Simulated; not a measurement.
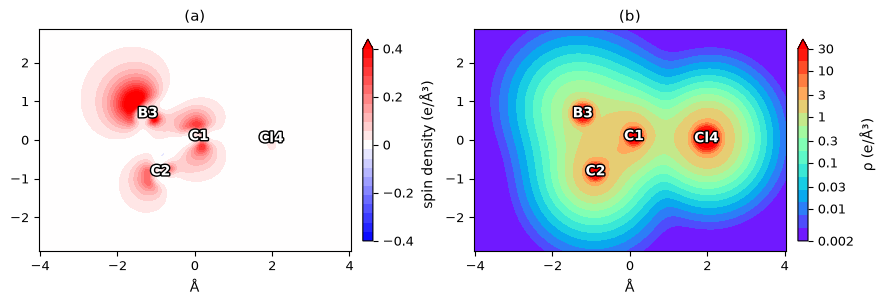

Figure. C$_{2}$BCl (SMILES ClC1=[B-]=[C]1) (charge −1, doublet). (a) spin density (α minus β); (b) total electron density on the molecular plane.

Geometry: r2SCAN-D4/def2-SVPD.

Level of theory: isolated molecule in a Gaussian basis; Kohn-Sham density functional theory, functional PBE0.

```yaml
atoms:
  - { symbol: C, position_ang: [0.2236, -0.0192, -0.1181] }
  - { symbol: C, position_ang: [-0.4253, -1.1895, -0.2822] }
  - { symbol: B, position_ang: [0.5289, -0.6690, -1.3661] }
  - { symbol: Cl, position_ang: [0.3033, 1.3082, 1.2088] }
```

> What does the map show?

The plane passes through C, B and Cl nuclei.
C–C (1.35 Å): ρ at the midpoint is about 2.2 e/Å³.
C–B (1.44 Å): ρ is about 1.5 e/Å³ halfway.
C–Cl (1.88 Å): the density is about 1.1 e/Å³ at the midpoint.
C–B (1.53 Å): ρ at the midpoint is about 1.5 e/Å³.
The unpaired spin (1 electron) lies mostly on B3 (about 0.7), C2 (about 0.1) and C1 (about 0.1), in electrons by Hirshfeld's partition.

Time and hardware: the run behind this (4 atoms in its input) took 11 s of wall time on one thread of Arm Neoverse V1. Command: `dft run input.yaml --threads 1 --pin off --max-ram 2610MiB --events-out events.jsonl --progress --plain --runs-dir runs`. The host was shared with other jobs. The program was a development build.
